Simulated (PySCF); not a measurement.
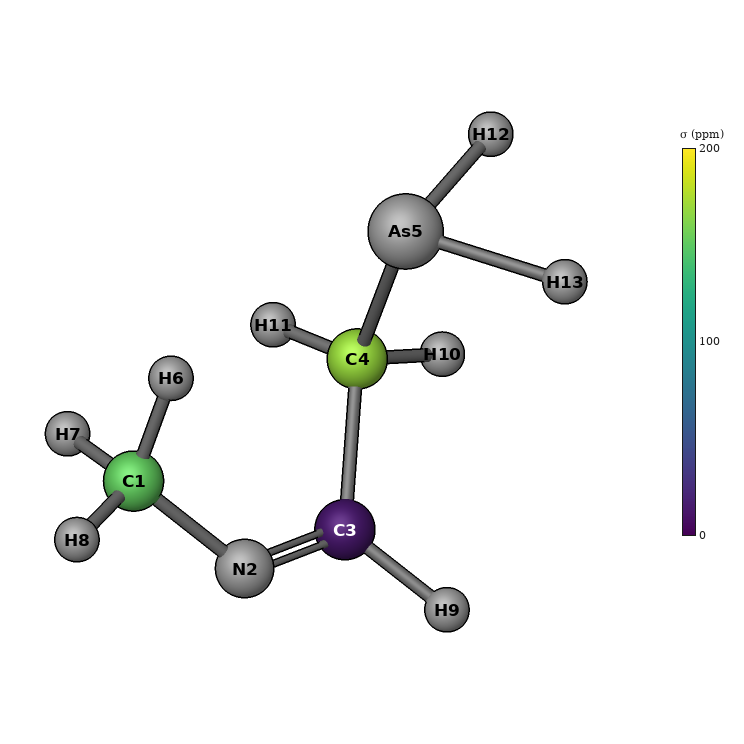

Atoms are coloured by their isotropic NMR shieldings (C only, the others grey). Geometry: a frame of a GFN2-xTB molecular-dynamics simulation, not a minimum. Method: GIAO PBE0/pcSseg-1 NMR shielding, non-relativistic, gas phase (PySCF 2.14.0).

Give the isotropic NMR shieldings of the C atoms atom by atom.

| atom | σ (ppm) |
| --- | --- |
| C1 | 151.6 |
| C3 | 13.7 |
| C4 | 169.5 |

Run time: the PBE0/pcSseg-1 NMR shielding run behind this (13 atoms in its input) needed 36 s of wall time on one thread (processor not recorded).
